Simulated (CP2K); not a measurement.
# C2H− (SMILES [C-]#C) at AM1

Aim: the vertical ionisation energy of C2H− at AM1, from 2 runs. 

The calculation is run with CP2K 2026.2.

1 further run of the same task is left out (it didn't finish).

### 1 The structure to begin with

C2H−: 3 atoms, total charge -1, spin state singlet. SMILES: `[C-]#C`. The shape is that of a PBE0-D4/def2-TZVPD optimisation.

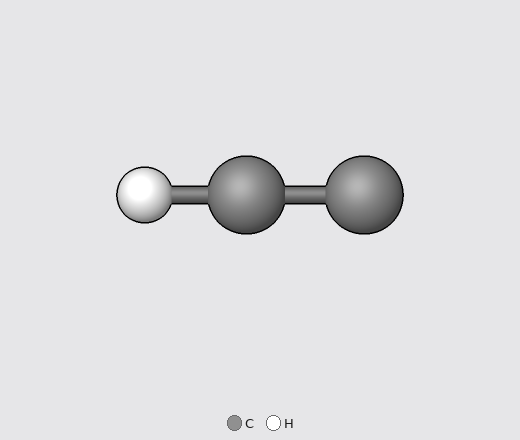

Viewed from a chosen angle; carbon grey, hydrogen white.

### 2 The energy at AM1

The input, molecule.xyz:

```xyz
3

C      0.629700     0.896400     0.445600
C     -0.029800    -0.042400    -0.020900
H     -0.599900    -0.854000    -0.424700
```

The input, gas.inp:

```
&FORCE_EVAL
 METHOD QS
 &DFT
  CHARGE -1
  MULTIPLICITY 1
  &QS
   METHOD AM1
   EPS_DEFAULT 1.0E-10
   &SE
    &COULOMB
     CUTOFF [angstrom] 50
     RC_RANGE [angstrom] 0
    &END COULOMB
    &EXCHANGE
     CUTOFF [angstrom] 50
     RC_RANGE [angstrom] 0
    &END EXCHANGE
   &END SE
  &END QS
  &POISSON
   PERIODIC NONE
   POISSON_SOLVER ANALYTIC
  &END POISSON
  &SCF
   SCF_GUESS ATOMIC
   EPS_SCF 1.0E-06
   MAX_SCF 30
   &OT ON
    MINIMIZER CG
    PRECONDITIONER FULL_ALL
   &END OT
   &OUTER_SCF
    EPS_SCF 1.0E-06
    MAX_SCF 8
   &END OUTER_SCF
  &END SCF
  &PRINT
   &MOMENTS
    PERIODIC F
    REFERENCE COM
    MAX_MOMENT 1
   &END MOMENTS
   &MO_CUBES
    NLUMO 5
    NHOMO -1
    WRITE_CUBE F
   &END MO_CUBES
   &HIRSHFELD OFF
   &END HIRSHFELD
  &END PRINT
 &END DFT
 &SUBSYS
  &CELL
   ABC [angstrom] 9.2 9.8 8.9
   PERIODIC NONE
  &END CELL
  &TOPOLOGY
   COORD_FILE_NAME molecule.xyz
   COORD_FILE_FORMAT XYZ
   &CENTER_COORDINATES
   &END CENTER_COORDINATES
  &END TOPOLOGY
 &END SUBSYS
&END FORCE_EVAL

&GLOBAL
 PROJECT_NAME gas
 RUN_TYPE ENERGY
 PRINT_LEVEL MEDIUM
&END GLOBAL
```

Launch:

```console
$ OMP_NUM_THREADS=1 cp2k.psmp -i gas.inp > gas.out 2>&1
```

What it wrote:

```text
CP2K| version string:                                       CP2K version 2026.2
[...]
 GLOBAL| Method name                                                        CP2K
[...]
 GLOBAL| Run type                                                         ENERGY
[...]
                             - Atoms:                                          3
[...]
                             - Spherical basis functions:                      9
[...]
 Number of electrons:                                                         10
[...]
     1 OT CG       0.15E+00    0.0     0.35658225        -7.9853040979 -7.99E+00
[...]
     9 OT CG       0.38E+00    0.0     0.00000031        -9.7836037876 -4.13E-11
  *** SCF run converged in     9 steps ***
  Core-core repulsion energy [eV]:                            208.60074087905889
  Core Hamiltonian energy [eV]:                              -446.22979675159195
  Two-electron integral energy [eV]:                          -57.19268458371768
  Electronic energy [eV]:                                    -474.82613904345078
  Total energy [eV]:                                         -266.22539816439195
  Atomic reference energy [eV]:                               270.10835375274883
  Heat of formation [kcal/mol]:                                89.54309016892554
[...]
 SE_DIPOLE| Moment [Debye]          1.11669283       1.58971130       0.79074406
 SE_DIPOLE| Derivative [a.u.]       0.00000000       0.00000000       0.00000000
 *** WARNING in qs_scf_post_se.F:140 :: Printing of MO cube files not ***
 *** implemented for Semi-Empirical method.                           ***
 ENERGY| Total FORCE_EVAL ( QS ) energy [hartree]             -9.783603787583473
[...]
```

Wall time 0.91 s (1 thread of Arm Neoverse N1, shared host); peak memory 0.14 GiB.

### 3 Doublet neutral C2H

molecule.xyz is that of step 2.

The input, molecule.inp:

```
&FORCE_EVAL
  METHOD QS
  &DFT
    CHARGE 0
    MULTIPLICITY 2
    UNRESTRICTED_KOHN_SHAM T
    &QS
      METHOD AM1
      EPS_DEFAULT 1.0E-10
      &SE
        &COULOMB
          CUTOFF [angstrom] 50
          RC_RANGE [angstrom] 0
        &END COULOMB
        &EXCHANGE
          CUTOFF [angstrom] 50
          RC_RANGE [angstrom] 0
        &END EXCHANGE
      &END SE
    &END QS
    &POISSON
      PERIODIC NONE
      POISSON_SOLVER ANALYTIC
    &END POISSON
    &SCF
      SCF_GUESS ATOMIC
      EPS_SCF 1.0E-06
      MAX_SCF 50
      &OT ON
        MINIMIZER DIIS
        PRECONDITIONER FULL_SINGLE_INVERSE
      &END OT
      &OUTER_SCF
        EPS_SCF 1.0E-06
        MAX_SCF 10
      &END OUTER_SCF
    &END SCF
    &PRINT
      &MOMENTS
        PERIODIC F
        REFERENCE COM
        MAX_MOMENT 1
      &END MOMENTS
      &MO_CUBES
        NLUMO 1
        NHOMO -1
        WRITE_CUBE F
      &END MO_CUBES
      &HIRSHFELD OFF
      &END HIRSHFELD
    &END PRINT
  &END DFT
  &SUBSYS
    &CELL
      ABC [angstrom] 9.2 9.8 8.9
      PERIODIC NONE
    &END CELL
    &TOPOLOGY
      COORD_FILE_NAME molecule.xyz
      COORD_FILE_FORMAT XYZ
      &CENTER_COORDINATES
      &END CENTER_COORDINATES
    &END TOPOLOGY
  &END SUBSYS
&END FORCE_EVAL

&GLOBAL
  PROJECT molecule
  RUN_TYPE ENERGY
  PRINT_LEVEL MEDIUM
&END GLOBAL
```

Launch:

```console
$ OMP_NUM_THREADS=1 cp2k.psmp -i molecule.inp > molecule.out 2>&1
```

What it wrote:

```text
CP2K| version string:                                       CP2K version 2026.2
[...]
 GLOBAL| Method name                                                        CP2K
[...]
 GLOBAL| Run type                                                         ENERGY
[...]
                             - Atoms:                                          3
[...]
                             - Spherical basis functions:                      9
[...]
 Number of electrons:                                                          5
[...]
     1 OT DIIS     0.80E-01    0.0     0.30002109        -8.0558531035 -8.06E+00
[...]
    13 OT DIIS     0.80E-01    0.0     0.00000100        -9.6952846030 -4.95E-11
  *** SCF run converged in    13 steps ***
  Core-core repulsion energy [eV]:                            208.60074087905889
  Core Hamiltonian energy [eV]:                              -406.92451776938560
  Two-electron integral energy [eV]:                         -130.99666808252425
  Electronic energy [eV]:                                    -472.42285181064773
  Total energy [eV]:                                         -263.82211093158884
  Atomic reference energy [eV]:                               270.10835375274883
  Heat of formation [kcal/mol]:                               144.96421474577880
[...]
 SE_DIPOLE| Moment [Debye]          0.53686341       0.76426722       0.38034541
 SE_DIPOLE| Derivative [a.u.]       0.00000000       0.00000000       0.00000000
 *** WARNING in qs_scf_post_se.F:140 :: Printing of MO cube files not ***
 *** implemented for Semi-Empirical method.                           ***
 ENERGY| Total FORCE_EVAL ( QS ) energy [hartree]             -9.695284603029247
[...]
```

Wall time 1.6 s (1 thread of Arm Neoverse N1, shared host); peak memory 0.14 GiB.

### 4 Results

At AM1:

| quantity | value |
| --- | --- |
| singlet C2H−: total energy | -9.78360 Eh |
| singlet C2H−: heat of formation | 89.5 kcal/mol |
| doublet neutral C2H: total energy | -9.69528 Eh |
| doublet neutral C2H: dipole moment | 1.01 D |
| doublet neutral C2H: heat of formation | 145.0 kcal/mol |
| vertical detachment energy (to the doublet neutral) | 2.403 eV |

What this shows: Removing an electron at fixed nuclei costs 2.40 eV (55 kcal/mol).
